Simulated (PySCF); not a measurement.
## C8H6O: excited-state calculation

System: C8H6O.
Method: TDA PBE0/pcSseg-0, vertical, gas phase, core orbitals frozen in the response (PySCF 2.14.0).

The geometry comes from this level: GFN2-xTB. It belongs to a series of runs on one base structure; here: PBE0/pcSseg-0; 6 states, TDA; guess huckel.

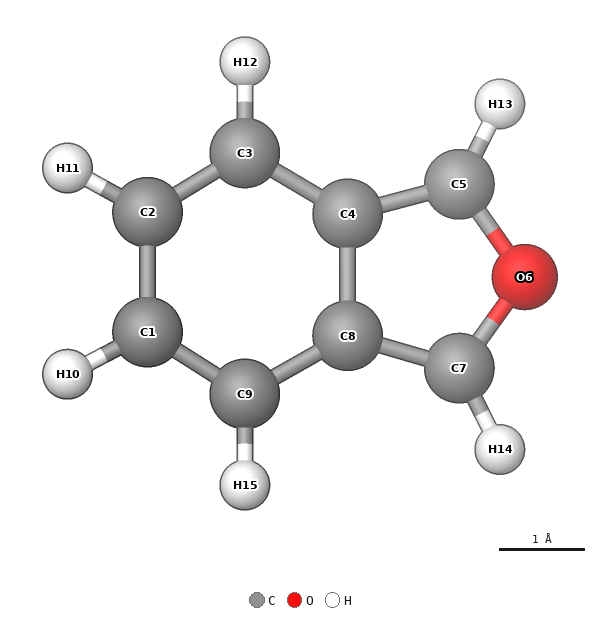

*The structure (ball-and-stick view, seen on its broad side; atoms are numbered from 1 in the order of the input).*

Bond lengths as drawn: C–C 1.36 to 1.44 Å, C–H 1.07 to 1.08 Å and C–O 1.34 Å.

The input:
```
{"job": {"kind": "uv", "xc": "PBE0", "basis": "pcSseg-0", "nstates": 6, "ntriplets": 5, "tda": true, "scf": {"guess": "huckel"}}, "charge": 0, "multiplicity": 1}
C     -1.913296    -0.517104    -0.075159
C     -1.772754     0.883058     0.108555
C     -0.550928     1.476142     0.190922
C      0.597635     0.659388     0.087481
C      1.956097     0.890707     0.123453
O      2.622971    -0.258985    -0.027508
C      1.741006    -1.255465    -0.163711
C      0.455059    -0.762732    -0.102348
C     -0.833289    -1.338238    -0.180501
H     -2.911241    -0.927730    -0.130211
H     -2.669619     1.481064     0.183604
H     -0.442911     2.540979     0.331925
H      2.529962     1.787090     0.246454
H      2.125991    -2.246699    -0.294975
H     -0.939097    -2.403486    -0.319892
```

The first line tells a small driver script what to run in PySCF; the rest is the geometry in Å.

Launch command:
```bash
OMP_NUM_THREADS=1 python <driver script> task.json out
```

What the program printed:
```
final grid: 133104 points
cycle   1  E = -380.0481702030  dE = -1.122e+00  |g| = 3.135e+00  |ddm| = 6.241e+00
cycle   2  E = -378.8947203585  dE =  1.153e+00  |g| = 4.029e+00  |ddm| = 6.778e+00
cycle   3  E = -382.2166439031  dE = -3.322e+00  |g| = 6.981e-01  |ddm| = 4.713e+00
cycle   4  E = -382.2508158488  dE = -3.417e-02  |g| = 5.885e-01  |ddm| = 1.409e+00
cycle   5  E = -382.3470905910  dE = -9.627e-02  |g| = 5.323e-02  |ddm| = 7.654e-01
cycle   6  E = -382.3474111452  dE = -3.206e-04  |g| = 3.787e-02  |ddm| = 1.017e-01
cycle   7  E = -382.3477913227  dE = -3.802e-04  |g| = 9.202e-03  |ddm| = 5.247e-02
cycle   8  E = -382.3478128563  dE = -2.153e-05  |g| = 9.250e-04  |ddm| = 1.194e-02
cycle   9  E = -382.3478131478  dE = -2.914e-07  |g| = 1.941e-04  |ddm| = 1.729e-03
cycle  10  E = -382.3478131576  dE = -9.795e-09  |g| = 9.756e-05  |ddm| = 3.219e-04
cycle  11  E = -382.3478131602  dE = -2.626e-09  |g| = 1.691e-05  |ddm| = 1.711e-04
cycle  12  E = -382.3478131603  dE = -1.033e-10  |g| = 6.419e-06  |ddm| = 3.340e-05
converged SCF energy = -382.3478131603

Static polarisability (au): isotropic 75.706, principal 33.553 88.005 105.559

Singlet excitations
state   eV       nm        f      main configurations
  1   4.3744    283.4   0.15979   H->L 0.91
  2   5.3412    232.1   0.00270   H-1->L 0.54, H->L+1 0.45
  3   6.0516    204.9   0.04551   H-2->L 0.62, H->L+2 0.34
  4   6.9834    177.5   0.00038   H-3->L 0.99
  5   7.2567    170.9   0.01445   H->L+2 0.57, H-2->L 0.30
  6   7.3118    169.6   0.00042   H->L+3 0.98

Triplet excitations (Tamm-Dancoff, eV): 2.3949 4.3322 4.3741 4.9825 5.7735
```

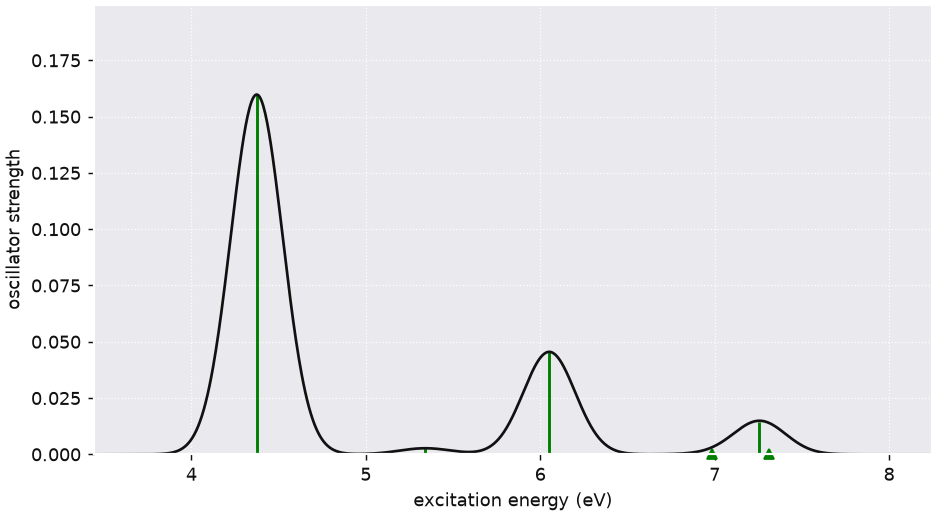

*Computed excitations as sticks (degenerate states added up, dark ones marked on the axis), with a Gaussian envelope of 0.35 eV full width at half maximum, scaled to the tallest.*

Of the 6 states the lowest lies at 4.37 eV (f = 0.160); the strongest line is at 4.37 eV, or 283 nm (f = 0.160).

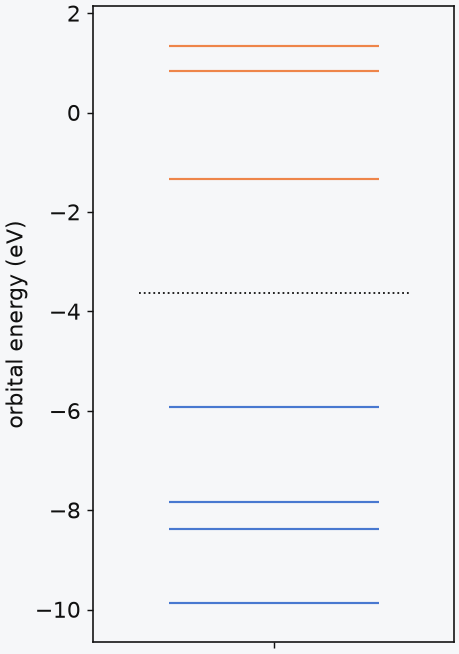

*Orbital energies near the frontier; the dotted line parts filled from empty levels, and levels within 0.02 eV of each other stand side by side.*

Highest filled −5.93 eV, lowest empty −1.34 eV, 4.59 eV apart.

Summary:

```tsv
quantity	value
outcome	converged
total energy	−382.347813 hartree
HOMO	−5.93 eV
LUMO	−1.34 eV
dipole moment	0.69 D
mean polarisability	75.71 a.u.
lowest singlet excitation	4.37 eV
hardware	1 CPU thread, shared host
wall time	17 s
peak memory	0.58 GiB
```

Notes:

Settings chosen away from the usual ones: PBE0/pcSseg-0; 6 states, TDA; guess huckel.

Hardware used: one thread of Arm Neoverse N1. The machine was shared with other jobs.
